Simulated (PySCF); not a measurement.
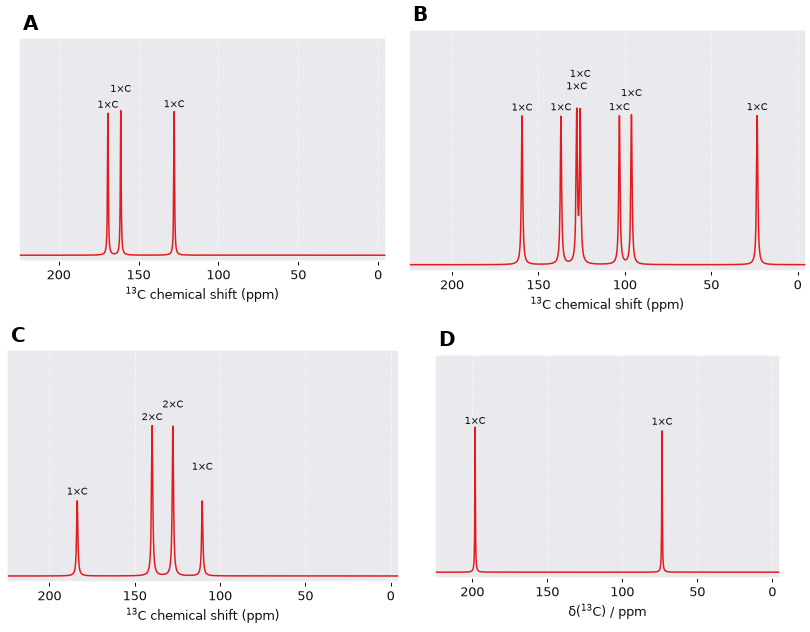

GIAO shifts, PBE0/pcSseg-1 with PySCF 2.14.0, at a PBE0-D3(BJ)/def2-SVP geometry (no frequency check), against TMS for ¹³C computed at the same level. Gas phase, fully decoupled, line heights follow the number of nuclei, widths are arbitrary (no quadrupolar broadening); values of one conformer, averaged over methyl-type rotors and exact or near symmetry.

Question: Which panel belongs to which molecule?
1. C₇H₁₀Ge, SMILES C=CC#C/C=[C](\C)[GeH3], singlet
2. C₆H₅S⁻, SMILES [S-]c1ccccc1
3. C₃H₂ClNS, SMILES Clc1ccns1
4. C₂H₂FS⁻, SMILES C=C(F)[S-]

Answer: A: 3 (169.2 (1 C), 161.1 (1 C), 127.7 (1 C) ppm)
B: 1 (159.5 (1 C), 136.9 (1 C), 127.8 (1 C), 125.8 (1 C), 103.1 (1 C), 96.1 (1 C), 23.4 (1 C) ppm)
C: 2 (183.7 (1 C), 139.8 (2 C), 127.6 (2 C), 110.4 (1 C) ppm)
D: 4 (198.1 (1 C), 73.5 (1 C) ppm)

Limits of at least one run: an anion in a basis that has no diffuse functions; relativity, spin-orbit coupling included, is left out, which matters for Ge nuclei and their neighbours.

Timing: 4 timed runs behind this (PBE0/pcSseg-1 NMR shielding; inputs of 6 to 18 atoms) took 6.4 to 33 s of wall time each, on one thread (processor not recorded).
